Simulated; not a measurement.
Run report: C2H8AlBFN, nudged elastic band

C2H8AlBFN, computed with RKS B3LYP-D4/6-31G*.

It belongs to a series of runs on one base structure; here: band between the two ends. Figures and captions count atoms from 1; the log counts them from 0 in places.

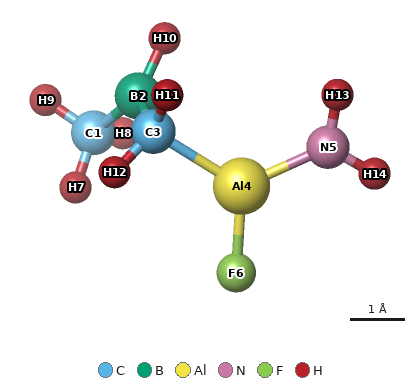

Fig. 1: The structure as given in the input (ball-and-stick view, seen at a tilt; atoms are numbered from 1 in the order of the input). Sticks mark near contacts. Bond lengths as drawn: Al–C 1.97 Å, Al–F 1.66 Å, Al–N 1.77 Å, B–C 1.54 to 1.58 Å, B–H 1.20 Å, C–H 1.10 Å and H–N 1.01 Å.

The input
```yaml
crystal:
  periodic: [false, false, false]
  atoms:
    - { symbol: C, position_ang: [-1.314256, 1.759799, 0.500376] }
    - { symbol: B, position_ang: [0.009036, 0.957242, 0.795034] }
    - { symbol: C, position_ang: [0.035134, -0.550964, 1.079827] }
    - { symbol: Al, position_ang: [0.167846, -1.332426, -0.722098] }
    - { symbol: "N", position_ang: [1.707066, -1.515339, -1.578248] }
    - { symbol: F, position_ang: [-1.206823, -1.864918, -1.488038] }
    - { symbol: H, position_ang: [-2.227328, 1.153455, 0.46833] }
    - { symbol: H, position_ang: [-1.242233, 2.332494, -0.435153] }
    - { symbol: H, position_ang: [-1.446266, 2.519615, 1.286549] }
    - { symbol: H, position_ang: [1.056834, 1.548642, 0.729648] }
    - { symbol: H, position_ang: [0.918863, -0.922147, 1.612639] }
    - { symbol: H, position_ang: [-0.889898, -0.974883, 1.490959] }
    - { symbol: H, position_ang: [2.602013, -1.212288, -1.214716] }
    - { symbol: H, position_ang: [1.817012, -1.927582, -2.496309] }
basis:
  gaussian: { orbitals: "6-31G*" }
hamiltonian:
  xc: b3lyp
  dispersion: d4
neb:
  order_check: false
  images: 7
  f_tol: 0.03
  max_iterations: 60
  initial_path: idpp
  final_atoms:
    - { symbol: C, position_ang: [-1.31343479, 1.75247747, 0.53634781] }
    - { symbol: B, position_ang: [-0.02650921, 0.90263419, 0.85738278] }
    - { symbol: C, position_ang: [-0.04437969, -0.62118277, 1.03885376] }
    - { symbol: Al, position_ang: [0.1914196, -1.28299494, -0.80037047] }
    - { symbol: "N", position_ang: [1.77911635, -1.44810962, -1.56607603] }
    - { symbol: F, position_ang: [-1.13863829, -1.73503676, -1.68764611] }
    - { symbol: H, position_ang: [-1.47896192, 2.46377773, 1.36092943] }
    - { symbol: H, position_ang: [-2.23421074, 1.17066606, 0.40893451] }
    - { symbol: H, position_ang: [-1.17239666, 2.3820762, -0.35406706] }
    - { symbol: H, position_ang: [1.03293672, 1.47504887, 0.90150552] }
    - { symbol: H, position_ang: [0.79766578, -1.04527316, 1.59925404] }
    - { symbol: H, position_ang: [-1.00034342, -1.05240962, 1.36204096] }
    - { symbol: H, position_ang: [2.6541024, -1.18850527, -1.12771751] }
    - { symbol: H, position_ang: [1.94063388, -1.80246839, -2.50057163] }
```

Run on 2 threads of Intel Xeon (Granite Rapids), 16 GiB of memory available, shared host.

Launch command:
```bash
dft run input.yaml --threads 2 --pin off --max-ram 3072MiB --backend cpu --events-out ev --progress --plain --runs-dir out
```

The program's output
```
Engine: dft, x86_64-unknown-linux-gnu
Functional definition: B3LYP
  parameter a0 = 0.2
  parameter ax = 0.72
  parameter ac = 0.81
  exchange = (1 - a0 - ax)*slater_x + ax*b88_x + a0*exact_x
  correlation = (1 - ac)*vwn_rpa_c + ac*lyp_c
1228 factors; integrals over basis functions are off by at most 4.4e-4 eV
mean field evaluation 1: about -13672.9609 eV, gradient 8.6e1 eV
mean field evaluation 2: about -13655.8011 eV, gradient 1.2e2 eV
mean field evaluation 4: about -13688.2546 eV, gradient 6.0e0 eV
mean field evaluation 8: about -13688.3429 eV, gradient 1.0e-1 eV
mean field evaluation 16: about -13688.3429 eV, gradient 2.1e-5 eV
mean field -13688.34294163 eV, -503.0373248127 hartree, gradient 2.1e-5 eV, S^2 0.000000; 0 other end points of the search recorded, 0 dependent functions left out
the calculation of the forces begins
reference -13688.34322690 eV, -503.0373352963 hartree; 27, 27 occupied and 83, 83 virtual orbitals, 1228 factors
1228 factors; integrals over basis functions are off by at most 4.4e-4 eV
mean field evaluation 32: about -13688.3431 eV, gradient 2.1e-5 eV
mean field -13688.34308067 eV, -503.0373299223 hartree, gradient 2.1e-5 eV, S^2 0.000000; 0 other end points of the search recorded, 0 dependent functions left out
[... from here on the field's lines of each further geometry are left out, up to the last ...]
NEB iter   1: max|band force component| = 9.875e-1 eV/Å  barrier→ = 0.0912 eV  barrier← = 0.0911 eV  Δτ_max = 0.0909 Å  (241 SCF iters)
NEB iter   2: max|band force component| = 3.121e-1 eV/Å  barrier→ = 0.0473 eV  barrier← = 0.0473 eV  CI = image 4  Δτ_max = 0.0523 Å  (178 SCF iters)
NEB iter   3: max|band force component| = 1.900e-1 eV/Å  barrier→ = 0.0420 eV  barrier← = 0.0419 eV  CI = image 4  Δτ_max = 0.0255 Å  (178 SCF iters)
NEB iter   4: max|band force component| = 1.686e-1 eV/Å  barrier→ = 0.0416 eV  barrier← = 0.0415 eV  CI = image 4  Δτ_max = 0.0213 Å  (174 SCF iters)
NEB iter   5: max|band force component| = 3.326e-2 eV/Å  barrier→ = 0.0411 eV  barrier← = 0.0411 eV  CI = image 4  Δτ_max = 0.0470 Å  (164 SCF iters)
NEB iter   6: max|band force component| = 3.297e-2 eV/Å  barrier→ = 0.0406 eV  barrier← = 0.0406 eV  CI = image 4  Δτ_max = 0.0654 Å  (167 SCF iters)
NEB iter   7: max|band force component| = 3.404e-2 eV/Å  barrier→ = 0.0400 eV  barrier← = 0.0400 eV  CI = image 4  Δτ_max = 0.0328 Å  (177 SCF iters)
NEB iter   8: max|band force component| = 2.294e-2 eV/Å  barrier→ = 0.0397 eV  barrier← = 0.0396 eV  CI = image 4  Δτ_max = 0.0327 Å  (183 SCF iters)
NEB iter   9: max|band force component| = 3.379e-2 eV/Å  barrier→ = 0.0393 eV  barrier← = 0.0393 eV  CI = image 4  Δτ_max = 0.0654 Å  (26 SCF iters)
NEB iter  10: max|band force component| = 2.855e-2 eV/Å  barrier→ = 0.0390 eV  barrier← = 0.0390 eV  CI = image 4  Δτ_max = 0.0305 Å  (180 SCF iters)
the calculation of the forces begins
reference -13688.34119331 eV, -503.0372605631 hartree; 27, 27 occupied and 83, 83 virtual orbitals, 1228 factors
1228 factors; integrals over basis functions are off by at most 4.4e-4 eV
mean field -13688.30422285 eV, -503.0359019239 hartree, gradient 6.3e-5 eV, S^2 0.000000; 1 other end points of the search recorded, 0 dependent functions left out
the calculation of the forces begins
reference -13688.30450891 eV, -503.0359124363 hartree; 27, 27 occupied and 83, 83 virtual orbitals, 1228 factors
NEB iter  11: max|band force component| = 2.999e-2 eV/Å  barrier→ = 0.0387 eV  barrier← = 0.0387 eV  CI = image 4  Δτ_max = 0.0000 Å  (219 SCF iters)
```

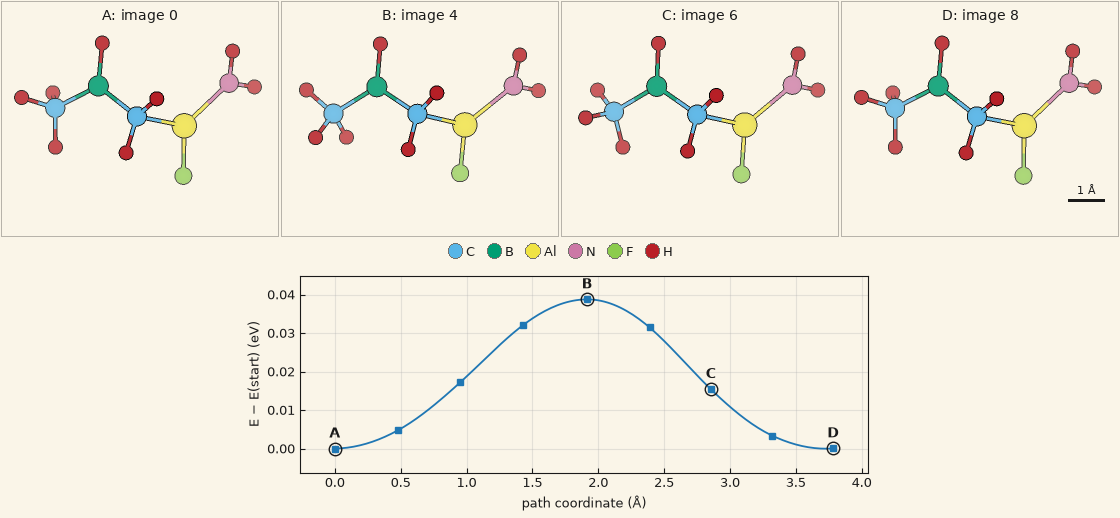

Fig. 2: Images of the last band (counted from 0; ball-and-stick, seen at a tilt) above the energy along the path; the line is a cubic interpolation that uses the forces. The highest image is number 4, 0.039 eV above the start and 0.039 eV above the end (the climbing image); start and end have the same energy. The path is 3.78 Å long. The band converged in 11 iterations.

```
Total energy: -13688.72834499 eV, -503.0514881249 hartree
Atom 0 at    -1.541174     1.530382     0.813235 Å, force     0.001597    -0.003336     0.000552 eV/Å
Atom 1 at    -0.165141     0.780330     1.008438 Å, force    -0.002409     0.001546     0.002569 eV/Å
Atom 2 at    -0.037499    -0.746313     0.863442 Å, force     0.006916    -0.001861    -0.002428 eV/Å
Atom 3 at     0.389448    -1.004653    -1.037930 Å, force     0.000752    -0.000119     0.011106 eV/Å
Atom 4 at     2.046438    -1.130192    -1.649076 Å, force    -0.003280    -0.002074    -0.009888 eV/Å
Atom 5 at    -0.847299    -1.125544    -2.140909 Å, force     0.003001     0.003426    -0.002854 eV/Å
Atom 6 at    -2.315479     1.107374     1.469106 Å, force    -0.000548     0.000695    -0.000818 eV/Å
Atom 7 at    -1.918549     1.376560    -0.210336 Å, force     0.000232    -0.000802    -0.001420 eV/Å
Atom 8 at    -1.497416     2.610067     0.986369 Å, force     0.000023     0.000615     0.000101 eV/Å
Atom 9 at     0.842700     1.412379     1.198050 Å, force    -0.001779     0.002982    -0.000241 eV/Å
Atom 10 at     0.813908    -1.192821     1.391819 Å, force    -0.000408     0.001146    -0.000205 eV/Å
Atom 11 at    -0.955974    -1.322870     1.033893 Å, force    -0.000530    -0.000825    -0.000930 eV/Å
Atom 12 at     2.877827    -1.058176    -1.076221 Å, force    -0.003472    -0.001008     0.004149 eV/Å
Atom 13 at     2.295210    -1.265825    -2.621080 Å, force    -0.000097    -0.000384     0.000307 eV/Å
Dipole moment:     0.352464    -0.153715     0.101055 e Å
this run last wrote the band of iteration 11 to [file]; this run last wrote the band within `neb.f_tol` of iteration 10 to [file]
```

The last band as extended XYZ (Å, eV, eV/Å)
```
14
Properties=species:S:1:pos:R:3:forces:R:3 image=0 energy=-13688.76680
C    -1.3143    1.7598    0.5004    0.0037  -0.0044  -0.0056
B     0.0090    0.9572    0.7950   -0.0005  -0.0013  -0.0030
C     0.0351   -0.5510    1.0798    0.0010   0.0033   0.0032
Al    0.1678   -1.3324   -0.7221    0.0130  -0.0026  -0.0120
N     1.7071   -1.5153   -1.5782   -0.0111   0.0020   0.0091
F    -1.2068   -1.8649   -1.4880    0.0056   0.0014   0.0009
H    -2.2273    1.1535    0.4683   -0.0008  -0.0001   0.0005
H    -1.2422    2.3325   -0.4352   -0.0014   0.0009   0.0012
H    -1.4463    2.5196    1.2865    0.0009   0.0017   0.0039
H     1.0568    1.5486    0.7296   -0.0022  -0.0009   0.0016
H     0.9189   -0.9221    1.6126   -0.0014  -0.0001  -0.0015
H    -0.8899   -0.9749    1.4910    0.0010   0.0008   0.0006
H     2.6020   -1.2123   -1.2147   -0.0050  -0.0001   0.0011
H     1.8170   -1.9276   -2.4963   -0.0027  -0.0008   0.0000
14
Properties=species:S:1:pos:R:3:forces:R:3 image=1 energy=-13688.76210
C    -1.3811    1.7058    0.6032   -0.0085  -0.0027  -0.0057
B    -0.0421    0.9147    0.8546    0.0015  -0.0015  -0.0032
C     0.0211   -0.6084    1.0351    0.0036   0.0043   0.0035
Al    0.2158   -1.2531   -0.8150    0.0030  -0.0031   0.0080
N     1.7940   -1.4301   -1.5971   -0.0015  -0.0005  -0.0024
F    -1.1313   -1.6714   -1.6922    0.0001  -0.0011  -0.0012
H    -2.2969    1.1175    0.7338    0.0029  -0.0026  -0.0089
H    -1.3901    2.1182   -0.4182    0.0069   0.0109   0.0039
H    -1.4373    2.5853    1.2601   -0.0017  -0.0060   0.0084
H     0.9943    1.5283    0.8105   -0.0023   0.0025  -0.0006
H     0.9141   -0.9905    1.5446    0.0010   0.0002  -0.0009
H    -0.8918   -1.0869    1.4110   -0.0001   0.0017   0.0000
H     2.6760   -1.1901   -1.1621   -0.0018  -0.0005  -0.0002
H     1.9425   -1.7686   -2.5395   -0.0030  -0.0017  -0.0008
14
Properties=species:S:1:pos:R:3:forces:R:3 image=2 energy=-13688.74959
C    -1.4378    1.6550    0.6997   -0.0118  -0.0050  -0.0028
B    -0.0867    0.8710    0.9086    0.0049  -0.0076  -0.0072
C    -0.0035   -0.6616    0.9795    0.0041   0.0090   0.0092
Al    0.2688   -1.1778   -0.8997    0.0026  -0.0030   0.0111
N     1.8807   -1.3354   -1.6150   -0.0043  -0.0006  -0.0084
F    -1.0406   -1.4998   -1.8699    0.0024  -0.0015  -0.0018
H    -2.3339    1.1013    1.0043    0.0003  -0.0063  -0.0154
H    -1.5550    1.8821   -0.3734    0.0116   0.0181  -0.0001
H    -1.4361    2.6305    1.2012   -0.0031  -0.0048   0.0149
H     0.9451    1.4941    0.9019   -0.0037   0.0050  -0.0029
H     0.8862   -1.0596    1.4833    0.0027   0.0001  -0.0008
H    -0.9132   -1.1806    1.3056    0.0019   0.0006   0.0020
H     2.7451   -1.1430   -1.1247   -0.0037  -0.0027   0.0032
H     2.0679   -1.6055   -2.5725   -0.0039  -0.0014  -0.0010
14
Properties=species:S:1:pos:R:3:forces:R:3 image=3 energy=-13688.73475
C    -1.4884    1.5990    0.7726   -0.0101  -0.0035   0.0078
B    -0.1256    0.8267    0.9592    0.0066  -0.0114  -0.0177
C    -0.0270   -0.7077    0.9198    0.0034   0.0124   0.0148
Al    0.3266   -1.0965   -0.9751    0.0046  -0.0080   0.0161
N     1.9653   -1.2337   -1.6320   -0.0076   0.0006  -0.0147
F    -0.9443   -1.3273   -2.0199    0.0045   0.0026  -0.0048
H    -2.3370    1.0973    1.2550   -0.0015  -0.0062  -0.0127
H    -1.7347    1.6333   -0.3022    0.0110   0.0132  -0.0071
H    -1.4542    2.6401    1.1103   -0.0044   0.0007   0.0140
H     0.9015    1.4536    1.0270   -0.0037   0.0063  -0.0015
H     0.8469   -1.1283    1.4330    0.0030  -0.0013  -0.0020
H    -0.9410   -1.2576    1.1766    0.0021  -0.0014   0.0017
H     2.8124   -1.0909   -1.0967   -0.0053  -0.0031   0.0068
H     2.1865   -1.4373   -2.5988   -0.0026  -0.0009  -0.0008
14
Properties=species:S:1:pos:R:3:forces:R:3 image=4 energy=-13688.72806
C    -1.5412    1.5304    0.8132    0.0016  -0.0033   0.0006
B    -0.1651    0.7803    1.0084   -0.0024   0.0015   0.0026
C    -0.0375   -0.7463    0.8634    0.0069  -0.0019  -0.0024
Al    0.3894   -1.0047   -1.0379    0.0008  -0.0001   0.0111
N     2.0464   -1.1302   -1.6491   -0.0033  -0.0021  -0.0099
F    -0.8473   -1.1255   -2.1409    0.0030   0.0034  -0.0029
H    -2.3155    1.1074    1.4691   -0.0005   0.0007  -0.0008
H    -1.9185    1.3766   -0.2103    0.0002  -0.0008  -0.0014
H    -1.4974    2.6101    0.9864    0.0000   0.0006   0.0001
H     0.8427    1.4124    1.1981   -0.0018   0.0030  -0.0002
H     0.8139   -1.1928    1.3918   -0.0004   0.0011  -0.0002
H    -0.9560   -1.3229    1.0339   -0.0005  -0.0008  -0.0009
H     2.8778   -1.0582   -1.0762   -0.0035  -0.0010   0.0041
H     2.2952   -1.2658   -2.6211   -0.0001  -0.0004   0.0003
14
Properties=species:S:1:pos:R:3:forces:R:3 image=5 energy=-13688.73533
C    -1.5737    1.4649    0.8321   -0.0072   0.0031   0.0150
B    -0.2078    0.7072    1.0584    0.0181  -0.0050  -0.0274
C    -0.0595   -0.8036    0.8026   -0.0092   0.0139   0.0253
Al    0.4396   -0.9402   -1.0921    0.0125  -0.0068   0.0131
N     2.1173   -0.9785   -1.6567   -0.0062   0.0012  -0.0188
F    -0.7597   -1.0548   -2.2361    0.0039   0.0092  -0.0096
H    -2.2700    1.1768    1.6360    0.0042   0.0114   0.0081
H    -2.0720    1.1644   -0.1005   -0.0122  -0.0172   0.0015
H    -1.4971    2.5567    0.8468    0.0044  -0.0029  -0.0165
H     0.7710    1.3232    1.3938   -0.0017  -0.0031   0.0138
H     0.7586   -1.2892    1.3484   -0.0035  -0.0027  -0.0037
H    -0.9872   -1.3867    0.8790    0.0006  -0.0034  -0.0097
H     2.9296   -0.9087   -1.0568   -0.0054   0.0008   0.0087
H     2.3978   -1.0609   -2.6260    0.0017   0.0014   0.0001
14
Properties=species:S:1:pos:R:3:forces:R:3 image=6 energy=-13688.75137
C    -1.6124    1.3886    0.8541   -0.0046   0.0048   0.0088
B    -0.2562    0.6219    1.0919    0.0042  -0.0126  -0.0043
C    -0.0796   -0.8657    0.7429   -0.0067   0.0089   0.0148
Al    0.4880   -0.8734   -1.1381    0.0080  -0.0087   0.0099
N     2.1832   -0.8221   -1.6465   -0.0037   0.0029  -0.0135
F    -0.6670   -0.9705   -2.3285    0.0059   0.0099  -0.0075
H    -2.2146    1.2692    1.7710    0.0087   0.0164   0.0063
H    -2.2226    0.9790    0.0387   -0.0106  -0.0147   0.0073
H    -1.4974    2.4678    0.7050    0.0016  -0.0020  -0.0194
H     0.6873    1.2212    1.5401   -0.0005  -0.0032   0.0014
H     0.7151   -1.3861    1.2905   -0.0001  -0.0039  -0.0047
H    -1.0069   -1.4546    0.7330    0.0008  -0.0021  -0.0073
H     2.9729   -0.7587   -1.0165   -0.0055   0.0013   0.0074
H     2.4972   -0.8458   -2.6088    0.0024   0.0027   0.0008
14
Properties=species:S:1:pos:R:3:forces:R:3 image=7 energy=-13688.76342
C    -1.6458    1.3086    0.8824   -0.0034   0.0024   0.0069
B    -0.3015    0.5210    1.1116    0.0014  -0.0081  -0.0042
C    -0.1071   -0.9418    0.6839   -0.0024   0.0032   0.0066
Al    0.5245   -0.8132   -1.1743    0.0033  -0.0041   0.0056
N     2.2327   -0.6503   -1.6095   -0.0023   0.0017  -0.0064
F    -0.5776   -0.8925   -2.4149    0.0028   0.0059  -0.0036
H    -2.1534    1.3767    1.8593    0.0030   0.0102   0.0001
H    -2.3500    0.8284    0.1919   -0.0026  -0.0058   0.0054
H    -1.4886    2.3472    0.5653    0.0004  -0.0023  -0.0097
H     0.6266    1.1021    1.6136    0.0007  -0.0021  -0.0019
H     0.6778   -1.4923    1.2160    0.0012  -0.0021  -0.0031
H    -1.0283   -1.5342    0.6051    0.0004  -0.0019  -0.0017
H     2.9926   -0.5847   -0.9440   -0.0042   0.0007   0.0048
H     2.5851   -0.6042   -2.5576    0.0017   0.0021   0.0012
14
Properties=species:S:1:pos:R:3:forces:R:3 image=8 energy=-13688.76676
C    -1.5038    1.4630    0.8276    0.0001   0.0065  -0.0107
B    -0.1726    0.6503    1.0488   -0.0013   0.0102   0.0111
C    -0.0654   -0.8668    0.8436    0.0100  -0.0032   0.0020
Al    0.3666   -1.0192   -1.0712    0.0030  -0.0124  -0.0131
N     2.0156   -0.8733   -1.6988    0.0024   0.0050   0.0109
F    -0.8466   -1.3205   -2.1657    0.0055   0.0057   0.0091
H    -1.7946    1.9270    1.7833    0.0002  -0.0039  -0.0033
H    -2.3558    0.8708    0.4724    0.0007   0.0021   0.0027
H    -1.3543    2.3072    0.1391   -0.0025  -0.0061   0.0073
H     0.8241    1.2642    1.3346   -0.0001  -0.0022  -0.0057
H     0.7674   -1.3608    1.3588   -0.0047   0.0001  -0.0048
H    -0.9997   -1.4312    0.9568   -0.0013   0.0007  -0.0030
H     2.8281   -0.6745   -1.1283   -0.0080  -0.0023  -0.0034
H     2.2782   -0.9653   -2.6722   -0.0039  -0.0001   0.0009
```

Summary

| quantity | value |
| --- | --- |
| outcome | converged |
| highest image above the start | 0.039 eV |
| highest image above the end | 0.039 eV |
| wall time | 2.4 min (CPU time 4.7 min) |
| peak memory | 0.28 GiB |

Remarks

Whether the highest image is a saddle point, and of what order, was not checked.
